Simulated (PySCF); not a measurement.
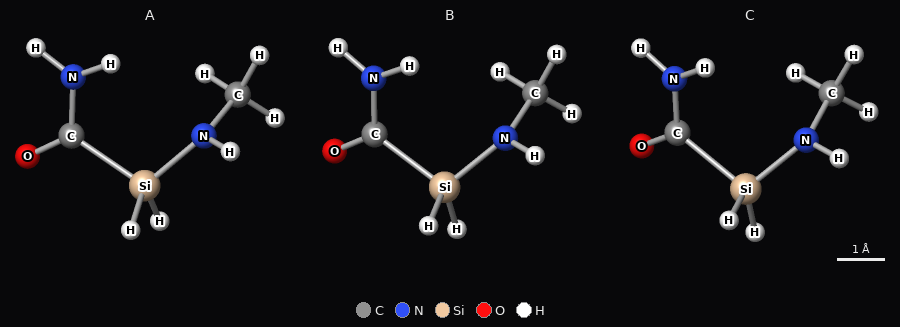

3 geometries from one relaxation of C2H8N2OSi, in shuffled order. Style: ball-and-stick. Shown face on.

The start comes from GFN2-xTB. Its atoms were then displaced at random by about 0.01 Å.

Method: PySCF, PBE0-D3(BJ)/def2-SVP geometry optimisation, gas phase. 

**Order the frames from highest to lowest energy.**

C, B, A. They are steps 0, 3, 9, at +4.93 kcal/mol, +0.45 kcal/mol relative to the last. The energy falls by 4.93 kcal/mol in 9 geometry steps. The atom that moves furthest after the best rigid fit is the O atom (0.51 Å). By element the largest moves are O 0.51 Å, H 0.33 Å, C 0.16 Å, N 0.11 Å, Si 0.09 Å. Some distances before and after: H–Si 1.444 → 1.495 Å, C–H 1.069 → 1.102 Å, C–N 1.326 → 1.357 Å, C–Si 1.954 → 1.927 Å. Among the angles between lasting bonds that change: N–Si–H 119.2° → 114.9°, N–Si–H 103.4° → 107.0°, N–Si–C 104.9° → 108.2°. Among other motions, groups turn about C–Si by about 20°, N–Si by about 20°. The run took 70 s on 1 thread of Arm Neoverse V1, on a shared host.
